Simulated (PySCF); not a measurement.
## Electronic structure of C3H7FOSi in real space

```csv
atom,x (Å),y (Å),z (Å)
C,1.5766,0.3197,0.0064
C,0.2287,-0.2219,0.4484
C,-0.4924,-1.1032,-0.5841
O,-1.7409,-0.3941,-0.6876
Si,-1.3355,0.8608,0.2917
F,-2.3183,0.9774,1.5596
H,1.4929,0.8255,-0.9530
H,2.2996,-0.4890,-0.0934
H,1.9560,1.0317,0.7359
H,0.3361,-0.7397,1.4021
H,-0.6912,-2.1260,-0.2663
H,-0.0072,-1.1104,-1.5606
H,-1.3088,2.1695,-0.3169
```

Geometry: GFN2-xTB.

These are results of wB97X-D/def2-SVPD, SCF density, gas phase in PySCF 2.14.0, not measurements.

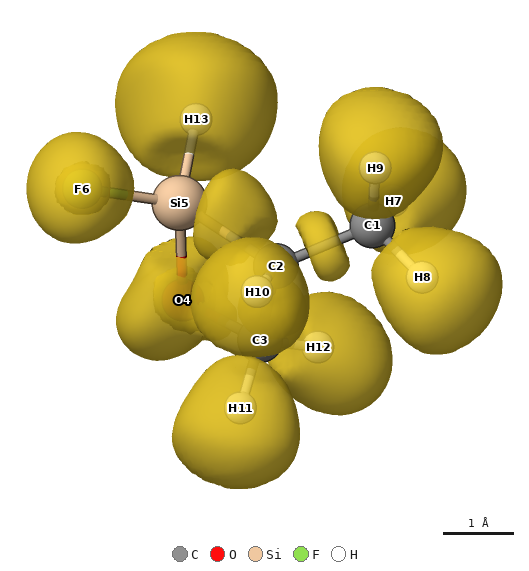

Figure 1. Isosurface of the ELF at 0.75 (yellow), seen at a tilt. Only the valence region is drawn (cores and ρ < 0.01 e/Å³ removed).

Describe the localisation domains.

The surface consists of two regions between bonded C–C atoms (shared pairs), one region between bonded C–Si atoms (shared pairs), seven regions around hydrogen nuclei, one region on O in which the atom's valence shell and bonds are merged and one region wrapped around F (its lone pairs, merged into a ring or cap).


C–O (1.44 Å): the ELF peaks at about 0.90 between the atoms: a polar covalent bond. C–C (1.52 Å): the ELF peaks at about 0.95 between the atoms (a shared electron pair).

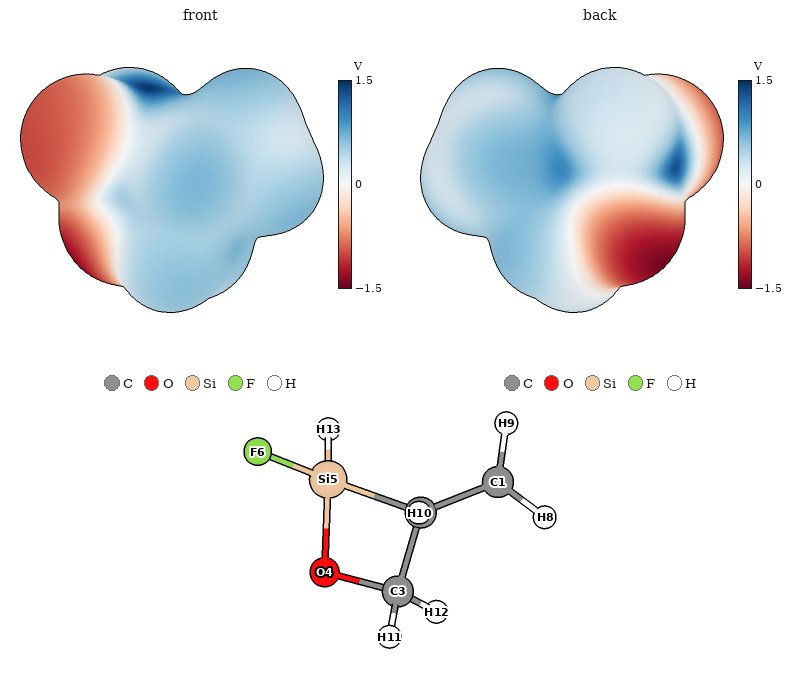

Figure 2. The molecular electrostatic potential painted on the density surface at 0.001 e/bohr³, seen from the front and from behind; the colour scale runs from red (negative) to blue (positive). The bare structure is drawn below in the same view.

Where is the surface potential most negative and most positive?

The most negative region (about −1.4 V, or −32 kcal/mol for a unit charge) lies over O4, the most positive (about +1.4 V, or +32 kcal/mol for a unit charge) over Si5. O4 is a likely acceptor of a hydrogen bond.

How polar is the molecule by this calculation?

Its dipole moment is 2.65 D.

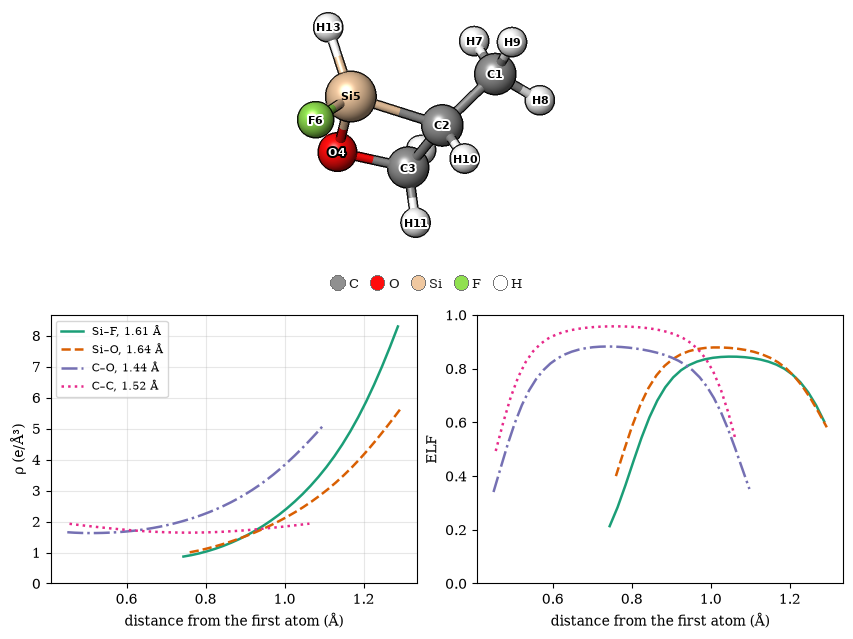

Figure 3. Total electron density and electron localisation function along straight lines between neighbouring atoms. The curves leave out the atomic cores. The structure is drawn too.

Compare the contacts.

Si–F (1.61 Å): the density is about 1 e/Å³ at the midpoint; the ELF peaks at about 0.85 in the valence shell of F, 0.6 Å from its nucleus, and is about 0.45 at the midpoint.
Si–O (1.64 Å): ρ is about 1.2 e/Å³ halfway; the ELF peaks at about 0.90 between the atoms, as expected for a polar covalent bond.
C–O (1.44 Å): ρ is about 1.9 e/Å³ halfway, with its minimum of 1.6 e/Å³ about 0.5 Å from C; the ELF peaks at about 0.90 between the atoms; a shared but strongly polarised pair.
C–C (1.52 Å): the density is about 1.6 e/Å³ at the midpoint; the ELF peaks at about 0.95 between the atoms: localised, covalent bonding.

Timing: the TDDFT wB97X-D/def2-SVPD run behind this (13 atoms in its input) took 15 s (wall time) on one thread of AMD EPYC 9R45, with a peak memory of 0.82 GiB. The host was shared, so the time is rough.
